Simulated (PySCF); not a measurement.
# C₇H₉FO: a tour of settings

Which settings matter for C₇H₉FO (`O=C[C@@]12CC[C@@H]1C[C@@H]2F`)?

Computed with PySCF 2.14.0, with density-fitted response routines of our own, on a single molecule, in the gas phase or a continuum. Atoms are numbered from 0 throughout.

## Step 1: The starting structure

18 atoms, charge 0, multiplicity 1; geometry from: GFN2-xTB.

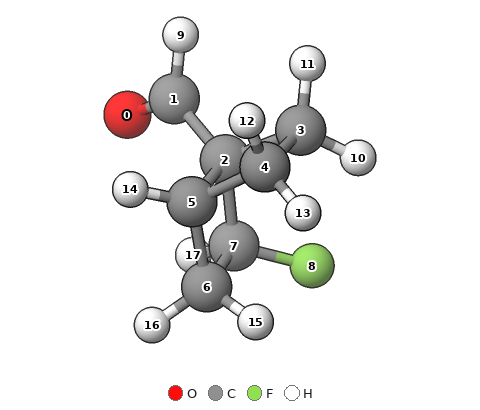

As it starts; oxygen red, carbon grey, fluorine green, hydrogen white, atoms numbered; sticks join atoms by distance.

## Step 2: Spin-spin couplings: PBE/STO-3G

What the job is given:

```
{"job": {"kind": "j", "xc": "PBE", "basis": "STO-3G", "scf": {"aux": "def2-qzvpp-jkfit"}, "grid": 1}, "charge": 0, "multiplicity": 1}
O      2.453370    -0.062878     1.646820
C      1.753186    -0.707249     0.913209
C      0.645096    -0.157366     0.096898
C      0.117418    -0.966293    -1.100500
C     -1.293566    -0.995272    -0.488410
C     -0.812681    -0.115447     0.669345
C     -0.870132     1.395074     0.402116
C      0.588663     1.372008    -0.072466
F      0.783886     1.817963    -1.353941
H      1.867834    -1.807266     0.829452
H      0.199386    -0.434276    -2.045326
H      0.585241    -1.943518    -1.200934
H     -1.606884    -1.987541    -0.171382
H     -2.079249    -0.554910    -1.098768
H     -1.034309    -0.439636     1.681731
H     -1.566953     1.679986    -0.383334
H     -1.042091     2.011630     1.280285
H      1.303028     1.901308     0.563553
```

With the program's defaults for keys left out, this is: PBE/STO-3G indirect spin-spin coupling, non-relativistic, gas phase.

Command:

```
$ OMP_NUM_THREADS=1 python probes_run.py task.json out
```

The driver reads the jobs from task.json and runs them one after another.

Standard output:

```text
final grid: 68992 points
cycle   1  E = -440.6902848614  dE =  1.418e+00  |g| = 6.918e-01  |ddm| = 5.700e+00
cycle   2  E = -439.8547832270  dE =  8.355e-01  |g| = 1.890e+00  |ddm| = 3.014e+00
cycle   3  E = -440.8430045042  dE = -9.882e-01  |g| = 1.701e-01  |ddm| = 2.178e+00
cycle   4  E = -440.8496129989  dE = -6.608e-03  |g| = 9.494e-02  |ddm| = 3.088e-01
cycle   5  E = -440.8521561975  dE = -2.543e-03  |g| = 1.564e-02  |ddm| = 1.084e-01
cycle   6  E = -440.8522266098  dE = -7.041e-05  |g| = 3.946e-03  |ddm| = 2.145e-02
cycle   7  E = -440.8522305218  dE = -3.912e-06  |g| = 1.214e-03  |ddm| = 4.765e-03
cycle   8  E = -440.8522309786  dE = -4.569e-07  |g| = 3.022e-04  |ddm| = 1.855e-03
cycle   9  E = -440.8522310094  dE = -3.075e-08  |g| = 7.523e-05  |ddm| = 4.579e-04
cycle  10  E = -440.8522310110  dE = -1.628e-09  |g| = 1.465e-05  |ddm| = 9.841e-05
cycle  11  E = -440.8522310111  dE = -6.469e-11  |g| = 3.160e-06  |ddm| = 2.042e-05
converged SCF energy = -440.8522310111

Indirect spin-spin couplings (Hz)
  i      j    bonds     total        FC       PSO       DSO        SD
  0 O    8 F    4      0.673    -0.019     0.248     0.061     0.383
  0 O    9 H    2      2.686    -1.165     3.567     0.283         -
  0 O   10 H    4      0.286    -0.015     0.144     0.157         -
  0 O   11 H    4      0.518     0.011     0.380     0.128         -
  0 O   12 H    5      0.235    -0.007     0.114     0.128         -
  0 O   13 H    5      0.186    -0.042     0.048     0.180         -
  1 C    8 F    3     -0.788    -0.631     0.147    -0.084    -0.221
  1 C    9 H    1    125.340   124.493    -0.478     1.324         -
  1 C   10 H    3      1.715     1.817     0.064    -0.166         -
  1 C   11 H    3      2.697     2.451    -0.052     0.298         -
  1 C   14 H    3      1.199     0.989     0.014     0.196         -
  1 C   15 H    4     -0.273    -0.027     0.101    -0.347         -
  1 C   16 H    4      0.219     0.361     0.013    -0.154         -
  1 C   17 H    3      1.413     1.505    -0.291     0.199         -
  2 C    8 F    2     10.736     5.851     2.903     0.220     1.762
  2 C    9 H    2     13.161    13.347    -0.298     0.112         -
  2 C   10 H    2     -3.173    -3.431     0.117     0.141         -
  2 C   11 H    2     -3.226    -3.453     0.125     0.102         -
  2 C   12 H    3      0.749     0.929    -0.019    -0.161         -
  2 C   13 H    3      3.949     4.194     0.004    -0.250         -
  2 C   14 H    2     -2.531    -2.844     0.317    -0.003         -
  2 C   15 H    3      2.626     2.809    -0.008    -0.175         -
  2 C   16 H    3      1.652     1.873     0.006    -0.226         -
  2 C   17 H    2     -0.832    -1.105     0.093     0.181         -
  3 C    8 F    3      0.143     0.845    -0.961     0.175     0.084
  3 C    9 H    3      0.492     0.335    -0.053     0.211         -
  3 C   10 H    1    105.509   104.768    -0.405     1.146         -
  3 C   11 H    1    106.930   106.249    -0.401     1.082         -
  3 C   12 H    2     -3.862    -3.900     0.139    -0.102         -
  3 C   13 H    2     -3.493    -3.516     0.132    -0.110         -
  3 C   14 H    3      2.814     3.162     0.021    -0.370         -
  3 C   16 H    4     -0.875    -0.547     0.092    -0.420         -
  3 C   17 H    3      1.559     1.850     0.079    -0.370         -
  4 C   10 H    2     -3.376    -3.413     0.125    -0.088         -
  4 C   11 H    2     -3.623    -3.640     0.134    -0.117         -
  4 C   12 H    1    105.633   104.996    -0.371     1.007         -
  4 C   13 H    1    105.873   105.228    -0.393     1.038         -
  4 C   14 H    2     -2.556    -2.511     0.093    -0.138         -
  4 C   15 H    3      3.427     3.263    -0.050     0.214         -
  4 C   16 H    3      2.206     2.488     0.071    -0.354         -
  4 C   17 H    4     -0.637    -0.310     0.090    -0.417         -
  5 C    8 F    3     -0.733    -0.904     0.550    -0.159    -0.221
  5 C    9 H    3     -0.030    -0.000     0.008    -0.037         -
  5 C   10 H    3      2.612     2.841     0.010    -0.239         -
  5 C   11 H    3      1.130     1.401     0.007    -0.278         -
  5 C   12 H    2     -3.778    -3.852     0.098    -0.024         -
  5 C   13 H    2     -3.854    -3.947     0.130    -0.038         -
  5 C   14 H    1    114.938   114.383    -0.724     1.278         -
  5 C   15 H    2     -3.923    -4.030     0.106     0.001         -
  5 C   16 H    2     -3.159    -3.197     0.072    -0.034         -
  5 C   17 H    3      0.285     0.462     0.005    -0.182         -
  6 C    8 F    2     11.451     6.267     3.298     0.079     1.807
  6 C    9 H    4      0.153     0.405     0.086    -0.337         -
  6 C   10 H    4     -0.208    -0.159    -0.016    -0.034         -
  6 C   11 H    4     -0.781    -0.455     0.093    -0.418         -
  6 C   12 H    3      2.905     3.191     0.078    -0.363         -
  6 C   13 H    3      3.160     3.028    -0.048     0.180         -
  6 C   14 H    2     -2.416    -2.406     0.081    -0.091         -
  6 C   15 H    1    104.714   103.965    -0.398     1.147         -
  6 C   16 H    1    105.057   104.360    -0.370     1.068         -
  6 C   17 H    2     -1.565    -1.609     0.078    -0.034         -
  7 C    8 F    1   -243.373  -229.550   -19.095     1.398     3.874
  7 C    9 H    3      1.878     2.100     0.083    -0.305         -
  7 C   10 H    3      2.641     2.502    -0.079     0.218         -
  7 C   11 H    3      1.760     1.988     0.078    -0.306         -
  7 C   12 H    4     -0.735    -0.458     0.089    -0.366         -
  7 C   14 H    3      2.935     3.097     0.054    -0.216         -
  7 C   15 H    2     -4.300    -4.493     0.121     0.072         -
  7 C   16 H    2     -3.089    -3.256     0.116     0.051         -
  7 C   17 H    1    115.668   114.592    -0.490     1.566         -
  8 F    9 H    4      0.445     0.443     0.943    -1.005     0.064
  8 F   11 H    4      0.166     0.806     0.286    -0.841    -0.084
  8 F   12 H    5     -0.445    -0.047     0.922    -1.231    -0.089
  8 F   13 H    5      0.451     0.092     0.524    -0.027    -0.138
  8 F   14 H    4      1.294     1.251     1.566    -1.574     0.051
  8 F   15 H    3     -0.412    -2.669     1.980     0.690    -0.413
  8 F   16 H    3      1.254    -0.315     2.809    -1.166    -0.075
  8 F   17 H    2     25.707    20.891     7.539    -0.085    -2.638
  9 H   10 H    4     -0.756    -0.038     0.211    -0.929         -
  9 H   11 H    4      2.531     0.868    -0.466     2.130         -
  9 H   12 H    5      0.261     0.019    -0.087     0.330         -
  9 H   13 H    5     -0.973    -0.028     0.298    -1.243         -
  9 H   14 H    4      0.395     0.426    -0.020    -0.012         -
  9 H   15 H    5     -1.160    -0.058     0.359    -1.461         -
  9 H   16 H    5     -0.256     0.733     0.278    -1.267         -
  9 H   17 H    4     -1.002     0.263     0.243    -1.508         -
 10 H   11 H    2    -11.160    -9.774     0.398    -1.783         -
 10 H   12 H    3      3.954     5.608     0.422    -2.077         -
 10 H   13 H    3      5.871     5.645    -0.186     0.412         -
 10 H   14 H    4     -1.631     0.080     0.476    -2.186         -
 10 H   15 H    5      0.375     0.010    -0.175     0.540         -
 10 H   16 H    5     -1.173     0.047     0.331    -1.551         -
 10 H   17 H    4     -1.095     0.081     0.252    -1.428         -
 11 H   12 H    3      7.464     7.270    -0.173     0.367         -
 11 H   13 H    3      2.715     4.288     0.384    -1.957         -
 11 H   15 H    5     -1.056     0.084     0.333    -1.473         -
 11 H   16 H    5     -1.505    -0.143     0.413    -1.774         -
 11 H   17 H    4     -0.743     0.474     0.350    -1.567         -
 12 H   13 H    2    -11.459    -9.839     0.449    -2.069         -
 12 H   14 H    3      4.915     4.820    -0.146     0.242         -
 12 H   15 H    4     -1.270    -0.306     0.248    -1.212         -
 12 H   16 H    4     -0.525     0.636     0.322    -1.483         -
 12 H   17 H    5     -1.303    -0.037     0.396    -1.662         -
 13 H   14 H    3      0.827     2.236     0.335    -1.744         -
 13 H   15 H    4      1.395    -0.291    -0.505     2.191         -
 13 H   16 H    4     -1.087    -0.231     0.198    -1.054         -
 13 H   17 H    5     -1.127     0.100     0.350    -1.576         -
 14 H   15 H    3      1.533     3.034     0.369    -1.869         -
 14 H   16 H    3      4.735     4.589    -0.153     0.300         -
 14 H   17 H    4      0.199     0.859     0.159    -0.818         -
 15 H   16 H    2    -11.777   -10.301     0.444    -1.920         -
 15 H   17 H    3      3.139     4.734     0.406    -2.001         -
 16 H   17 H    3      5.781     5.387    -0.188     0.582         -
```

Run time: 8.5 s. Hardware: 1 thread of Arm Neoverse V1, shared host; peak memory 0.3 GiB.

This basis has no tight s functions, so the Fermi-contact terms are rough.

A choice of the couplings up to four bonds, sorted by the number of bonds; isotopes 13C, 19F, 1H, 17O:

```csv
pair,bonds,J (Hz),Fermi contact (Hz),dihedral (°)
C7–F8,1,-243.4,-229.6,–
C1–H9,1,125.3,124.5,–
C7–H17,1,115.7,114.6,–
C5–H14,1,114.9,114.4,–
C3–H11,1,106.9,106.2,–
C4–H13,1,105.9,105.2,–
C4–H12,1,105.6,105.0,–
C3–H10,1,105.5,104.8,–
C6–H16,1,105.1,104.4,–
F8–H17,2,25.7,20.9,–
C2–H9,2,13.2,13.3,–
H15–H16,2,-11.8,-10.3,–
H12–H13,2,-11.5,-9.8,–
C6–F8,2,11.5,6.3,–
H10–H11,2,-11.2,-9.8,–
C2–F8,2,10.7,5.9,–
C7–H15,2,-4.3,-4.5,–
C5–H15,2,-3.9,-4.0,–
H11–H12,3,7.5,7.3,4
H10–H13,3,5.9,5.6,5
H16–H17,3,5.8,5.4,5
H12–H14,3,4.9,4.8,-14
H14–H16,3,4.7,4.6,5
H10–H12,3,4.0,5.6,132
C2–H13,3,3.9,4.2,–
C4–H15,3,3.4,3.3,22
C6–H13,3,3.2,3.0,-32
H9–H11,4,2.5,0.9,–
H10–H14,4,-1.6,0.1,–
H13–H15,4,1.4,-0.3,–
F8–H14,4,1.3,1.3,–
H12–H15,4,-1.3,-0.3,–
H10–H17,4,-1.1,0.1,–
H13–H16,4,-1.1,-0.2,–
H9–H17,4,-1.0,0.3,–
```

The spin-dipole term was solved for some atoms only; pairs without it lack that part.

The response was solved for the nuclei of F, H alone, so couplings that need other nuclei can be missing.

Quadrupole couplings from the field gradients of the same density:

```csv
atom,isotope,eQq/h (MHz),η
O0,17O,12.9,0.16
```

## Step 3: Spin-spin couplings: PBE0/def2-SVPD

Same as in step 2 but for these lines:

```diff
@@ -1,2 +1,2 @@
-{"job": {"kind": "j", "xc": "PBE", "basis": "STO-3G", "scf": {"aux": "def2-qzvpp-jkfit"}, "grid": 1}, "charge": 0, "multiplicity": 1}
+{"job": {"kind": "j", "xc": "PBE0", "basis": "def2-SVPD"}, "charge": 0, "multiplicity": 1}
 O      2.453370    -0.062878     1.646820
```

Level: PBE0/def2-SVPD indirect spin-spin coupling, non-relativistic, gas phase.

Standard output:

```text
coarse grid: 15360 points
cycle   1  E = -446.1573600580  dE =  1.441e+00  |g| = 8.154e-01  |ddm| = 7.990e+00
cycle   2  E = -445.7669951762  dE =  3.904e-01  |g| = 1.634e+00  |ddm| = 4.995e+00
cycle   3  E = -446.2859115131  dE = -5.189e-01  |g| = 1.910e-01  |ddm| = 3.975e+00
cycle   4  E = -446.2928713969  dE = -6.960e-03  |g| = 7.594e-02  |ddm| = 4.899e-01
cycle   5  E = -446.2939804853  dE = -1.109e-03  |g| = 1.401e-02  |ddm| = 1.740e-01
cycle   6  E = -446.2940174401  dE = -3.695e-05  |g| = 5.393e-03  |ddm| = 4.768e-02
cycle   7  E = -446.2940231763  dE = -5.736e-06  |g| = 1.281e-03  |ddm| = 1.344e-02
final grid: 149616 points
cycle   8  E = -446.3676969031  dE = -4.054e-05  |g| = 1.420e-02  |ddm| = 3.038e-01
cycle   9  E = -446.3675905741  dE =  1.063e-04  |g| = 2.699e-02  |ddm| = 8.295e-02
cycle  10  E = -446.3677391125  dE = -1.485e-04  |g| = 2.746e-03  |ddm| = 5.320e-02
cycle  11  E = -446.3677407080  dE = -1.595e-06  |g| = 4.286e-04  |ddm| = 5.634e-03
cycle  12  E = -446.3677407393  dE = -3.131e-08  |g| = 1.610e-04  |ddm| = 1.593e-03
cycle  13  E = -446.3677407441  dE = -4.786e-09  |g| = 3.789e-05  |ddm| = 4.104e-04
cycle  14  E = -446.3677407443  dE = -2.709e-10  |g| = 1.287e-05  |ddm| = 1.858e-04
converged SCF energy = -446.3677407443

Indirect spin-spin couplings (Hz)
  i      j    bonds     total        FC       PSO       DSO        SD
  0 O    8 F    4      0.152    -0.881     0.817     0.082     0.134
  0 O    9 H    2     -4.193    -7.570     3.018     0.359         -
  0 O   11 H    4      0.798     0.240     0.410     0.147         -
  0 O   14 H    4      0.368     0.381    -0.036     0.022         -
  0 O   15 H    5     -0.152    -0.211    -0.122     0.181         -
  0 O   17 H    4      0.179     0.021     0.384    -0.226         -
  1 C    8 F    3     -0.128     0.707    -0.416    -0.113    -0.306
  1 C    9 H    1    199.158   199.228    -1.248     1.178         -
  1 C   10 H    3      3.464     3.559     0.070    -0.165         -
  1 C   11 H    3      8.438     8.541    -0.403     0.300         -
  1 C   13 H    4      0.525     0.603     0.243    -0.321         -
  1 C   14 H    3      3.589     3.457    -0.068     0.200         -
  1 C   15 H    4     -0.188    -0.114     0.274    -0.348         -
  1 C   16 H    4      0.511     0.556     0.111    -0.156         -
  1 C   17 H    3      4.056     4.253    -0.384     0.187         -
  2 C    8 F    2     51.035    46.572     2.220     0.151     2.092
  2 C    9 H    2     24.007    24.396    -0.483     0.095         -
  2 C   10 H    2     -7.757    -8.071     0.184     0.130         -
  2 C   11 H    2     -7.347    -7.652     0.214     0.091         -
  2 C   12 H    3      1.444     1.592     0.019    -0.167         -
  2 C   13 H    3      6.974     7.150     0.080    -0.256         -
  2 C   14 H    2     -4.333    -4.780     0.463    -0.016         -
  2 C   15 H    3      3.272     3.410     0.044    -0.182         -
  2 C   16 H    3      3.474     3.624     0.082    -0.232         -
  2 C   17 H    2     -4.492    -4.672     0.018     0.162         -
  3 C    8 F    3     27.029    28.519    -1.813     0.152     0.170
  3 C    9 H    3      2.482     2.409    -0.131     0.204         -
  3 C   10 H    1    176.499   175.095     0.349     1.054         -
  3 C   11 H    1    170.985   169.454     0.525     1.006         -
  3 C   12 H    2     -8.208    -8.429     0.330    -0.109         -
  3 C   13 H    2     -6.700    -6.927     0.342    -0.116         -
  3 C   14 H    3      5.167     5.348     0.196    -0.377         -
  3 C   16 H    4     -1.681    -1.560     0.301    -0.423         -
  3 C   17 H    3      3.047     3.180     0.244    -0.376         -
  4 C    8 F    4     -1.275    -1.129     0.072    -0.095    -0.123
  4 C   10 H    2     -7.052    -7.258     0.302    -0.096         -
  4 C   11 H    2     -7.490    -7.708     0.341    -0.123         -
  4 C   12 H    1    172.091   170.589     0.573     0.929         -
  4 C   13 H    1    173.142   171.702     0.482     0.958         -
  4 C   14 H    2     -4.282    -4.410     0.276    -0.148         -
  4 C   15 H    3     10.106    10.034    -0.138     0.210         -
  4 C   16 H    3      6.313     6.435     0.235    -0.356         -
  4 C   17 H    4     -0.876    -0.739     0.284    -0.422         -
  5 C    8 F    3     18.315    19.625    -0.849    -0.200    -0.261
  5 C    9 H    3      0.409     0.438     0.013    -0.042         -
  5 C   10 H    3      4.591     4.724     0.113    -0.246         -
  5 C   11 H    3      2.111     2.272     0.123    -0.284         -
  5 C   12 H    2     -7.785    -7.960     0.208    -0.034         -
  5 C   13 H    2     -7.674    -7.931     0.303    -0.046         -
  5 C   14 H    1    190.314   189.175    -0.034     1.173         -
  5 C   15 H    2     -8.775    -9.036     0.270    -0.009         -
  5 C   16 H    2     -5.817    -5.946     0.172    -0.044         -
  5 C   17 H    3      0.842     0.942     0.092    -0.191         -
  6 C    8 F    2     57.415    53.305     2.193     0.010     1.907
  6 C   10 H    4     -0.372    -0.320    -0.014    -0.037         -
  6 C   11 H    4     -1.327    -1.193     0.287    -0.421         -
  6 C   12 H    3      7.619     7.750     0.236    -0.366         -
  6 C   13 H    3      9.101     9.049    -0.124     0.176         -
  6 C   14 H    2     -4.175    -4.299     0.225    -0.101         -
  6 C   15 H    1    170.575   169.086     0.425     1.065         -
  6 C   16 H    1    175.216   173.723     0.511     0.982         -
  6 C   17 H    2     -4.026    -4.065     0.089    -0.051         -
  7 C    8 F    1   -354.661  -385.393    15.351     1.046    14.336
  7 C    9 H    3      3.672     3.765     0.216    -0.309         -
  7 C   10 H    3      7.184     7.119    -0.147     0.212         -
  7 C   11 H    3      4.390     4.492     0.208    -0.311         -
  7 C   12 H    4     -1.567    -1.426     0.228    -0.369         -
  7 C   13 H    4     -0.396    -0.325     0.013    -0.084         -
  7 C   14 H    3      5.906     6.000     0.125    -0.219         -
  7 C   15 H    2    -10.450   -10.743     0.235     0.058         -
  7 C   16 H    2     -6.240    -6.408     0.123     0.045         -
  7 C   17 H    1    205.792   205.091    -0.711     1.412         -
  8 F    9 H    4      2.110     2.466     0.699    -1.080     0.025
  8 F   10 H    4      1.109     1.173    -1.677     1.747    -0.134
  8 F   11 H    4      3.835     4.529     0.318    -0.894    -0.119
  8 F   12 H    5     -0.208     0.175     1.002    -1.285    -0.100
  8 F   13 H    5      0.475     0.544     0.146    -0.075    -0.140
  8 F   14 H    4      7.100     8.011     0.745    -1.683     0.026
  8 F   15 H    3     34.536    33.641     0.811     0.548    -0.466
  8 F   16 H    3     18.326    18.532     1.221    -1.330    -0.096
  8 F   17 H    2     68.355    65.966     6.007    -0.594    -3.024
  9 H   10 H    4     -0.374    -0.134     0.713    -0.953         -
  9 H   11 H    4      0.599    -0.010    -1.499     2.107         -
  9 H   13 H    5     -0.334    -0.001     0.923    -1.256         -
  9 H   15 H    5     -0.558    -0.172     1.087    -1.472         -
  9 H   16 H    5      0.285     0.632     0.932    -1.280         -
  9 H   17 H    4     -0.793    -0.277     1.018    -1.534         -
 10 H   11 H    2    -14.616   -14.284     1.574    -1.907         -
 10 H   12 H    3      5.135     5.734     1.511    -2.110         -
 10 H   13 H    3      6.837     6.642    -0.189     0.384         -
 10 H   14 H    4     -0.863    -0.202     1.549    -2.210         -
 10 H   15 H    5      0.170     0.039    -0.394     0.525         -
 10 H   16 H    5     -0.350     0.097     1.117    -1.564         -
 10 H   17 H    4     -0.383     0.054     1.018    -1.455         -
 11 H   12 H    3      8.768     8.566    -0.133     0.336         -
 11 H   13 H    3      3.234     3.800     1.418    -1.984         -
 11 H   14 H    4      0.178     0.550     0.893    -1.265         -
 11 H   15 H    5     -0.349     0.055     1.083    -1.487         -
 11 H   16 H    5     -0.922    -0.434     1.297    -1.785         -
 12 H   13 H    2    -13.825   -13.424     1.783    -2.183         -
 12 H   14 H    3      6.697     6.549    -0.058     0.206         -
 12 H   15 H    4     -0.189     0.151     0.889    -1.229         -
 12 H   16 H    4      0.302     0.707     1.091    -1.496         -
 12 H   17 H    5     -0.588    -0.120     1.211    -1.678         -
 13 H   14 H    3      0.988     1.489     1.277    -1.778         -
 13 H   16 H    4     -0.247     0.049     0.773    -1.069         -
 13 H   17 H    5     -0.431     0.025     1.140    -1.596         -
 14 H   15 H    3      1.492     2.033     1.363    -1.904         -
 14 H   16 H    3      6.222     6.056    -0.099     0.265         -
 14 H   17 H    4      0.608     0.853     0.601    -0.847         -
 15 H   16 H    2    -15.210   -14.839     1.666    -2.037         -
 15 H   17 H    3      2.629     3.240     1.441    -2.052         -
 16 H   17 H    3      6.958     6.720    -0.297     0.535         -
```

Run time: 60 s. Hardware: 1 thread of Arm Neoverse V1, shared host; peak memory 1.1 GiB.

This basis has no tight s functions, so the Fermi-contact terms are rough.

This run: J(C7,F8) -354.7 Hz, J(C7,H17) 205.8 Hz, J(C1,H9) 199.2 Hz.

(Part 1 of 2 ends here.)
